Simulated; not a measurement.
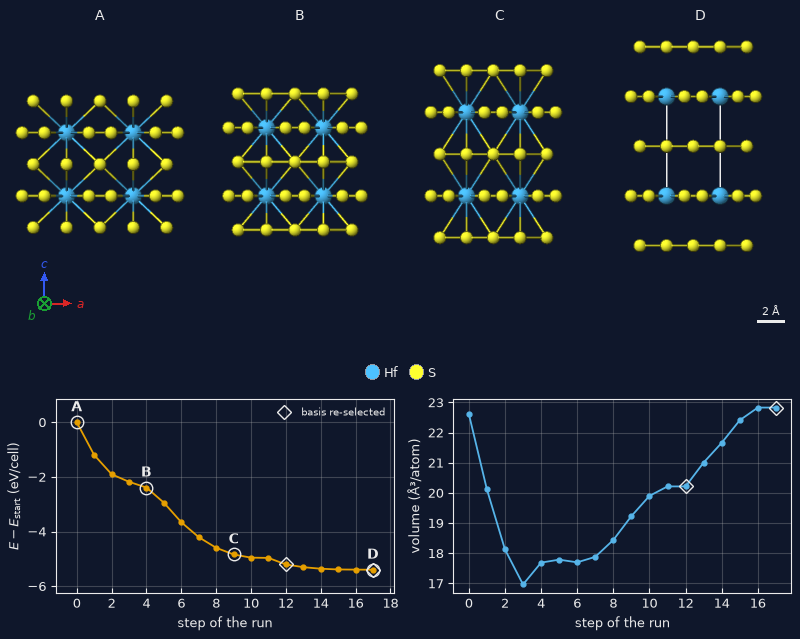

Frames of a relaxation of solid HfS$_{5}$ (a generated structure, set up in P6/mmm) (coarse preliminary run), marked on the history of the run. A ball-and-stick model of the cell of the calculation, seen along the b axis.

All numbers below come from DFT PBE, scalar-relativistic, plane waves, PAW. Settings: plane-wave cutoff 420 eV; k-point mesh 3 × 3 × 4; occupations gaussian; smearing width 0.1 eV; no spin polarisation; cell and atoms relaxed; force threshold 0.04 eV/Å; at most 70 steps.

> Describe the path.

The atoms keep their places relative to the cell (all moves are under 0.005 Å). The drawn cell changes as follows: a = b 5.758 → 4.615 Å (−19.9 %), c 4.726 → 7.428 Å (+57.2 %); the volume changes by +0.9 %. Among the contacts that change: S–S 2.889 → 3.945 Å, S–S 3.325 → 2.664 Å, Hf–S 3.325 → 2.664 Å, Hf–S 3.725 → 4.372 Å. The space group stays P6/mmm (No. 191). The energy falls by 5.397 eV per cell of the calculation in 15 accepted moves (17 points after the start). All forces vanish by symmetry, so only the cell relaxes. The pressure goes from −12.49 to 0.11 GPa. The SCF was repeated twice at an unchanged geometry on a basis and grid sized afresh for the cell, which shifted the energy by 0.240 eV per cell of the calculation at most. Cost: 2.1 min on 1 thread of Intel(R) Xeon(R) Processor @ 2.50GHz (Skylake/Cascade Lake), on a shared host, peak memory 0.42 GiB. Energy changes below include the shifts from bases selected anew. From step 0 to 4: volume −21.8 %, energy −2.389 eV per cell of the calculation. From step 4 to 9: volume +8.7 %, energy −2.448 eV per cell of the calculation. From step 9 to 17: volume +18.7 %, energy −0.560 eV per cell of the calculation.

```json
{"step": "0", "E − E(0), meV/atom": "0.00", "pressure, GPa": "-12.49", "volume, Å³/atom": "22.619", "note": ""}
{"step": "1", "E − E(0), meV/atom": "-199.74", "pressure, GPa": "-9.02", "volume, Å³/atom": "20.117", "note": ""}
{"step": "2", "E − E(0), meV/atom": "-316.95", "pressure, GPa": "-2.79", "volume, Å³/atom": "18.127", "note": ""}
{"step": "3", "E − E(0), meV/atom": "-363.13", "pressure, GPa": "4.67", "volume, Å³/atom": "16.966", "note": ""}
{"step": "4", "E − E(0), meV/atom": "-398.23", "pressure, GPa": "2.02", "volume, Å³/atom": "17.691", "note": ""}
{"step": "5", "E − E(0), meV/atom": "-490.60", "pressure, GPa": "2.19", "volume, Å³/atom": "17.789", "note": ""}
{"step": "6", "E − E(0), meV/atom": "-609.99", "pressure, GPa": "4.06", "volume, Å³/atom": "17.701", "note": ""}
{"step": "7", "E − E(0), meV/atom": "-700.95", "pressure, GPa": "5.24", "volume, Å³/atom": "17.882", "note": ""}
{"step": "8", "E − E(0), meV/atom": "-765.80", "pressure, GPa": "4.11", "volume, Å³/atom": "18.443", "note": ""}
{"step": "9", "E − E(0), meV/atom": "-806.30", "pressure, GPa": "1.78", "volume, Å³/atom": "19.232", "note": ""}
{"step": "10", "E − E(0), meV/atom": "-825.86", "pressure, GPa": "0.50", "volume, Å³/atom": "19.903", "note": ""}
{"step": "11", "E − E(0), meV/atom": "-827.36", "pressure, GPa": "-0.11", "volume, Å³/atom": "20.217", "note": ""}
{"step": "12", "E − E(0), meV/atom": "-867.41", "pressure, GPa": "1.69", "volume, Å³/atom": "20.217", "note": "same geometry, new basis"}
{"step": "13", "E − E(0), meV/atom": "-883.92", "pressure, GPa": "0.65", "volume, Å³/atom": "21.009", "note": ""}
{"step": "14", "E − E(0), meV/atom": "-893.34", "pressure, GPa": "0.53", "volume, Å³/atom": "21.663", "note": ""}
{"step": "15", "E − E(0), meV/atom": "-897.87", "pressure, GPa": "0.14", "volume, Å³/atom": "22.411", "note": ""}
{"step": "16", "E − E(0), meV/atom": "-898.83", "pressure, GPa": "0.06", "volume, Å³/atom": "22.830", "note": ""}
{"step": "17", "E − E(0), meV/atom": "-899.58", "pressure, GPa": "0.11", "volume, Å³/atom": "22.830", "note": "same geometry, new basis"}
```
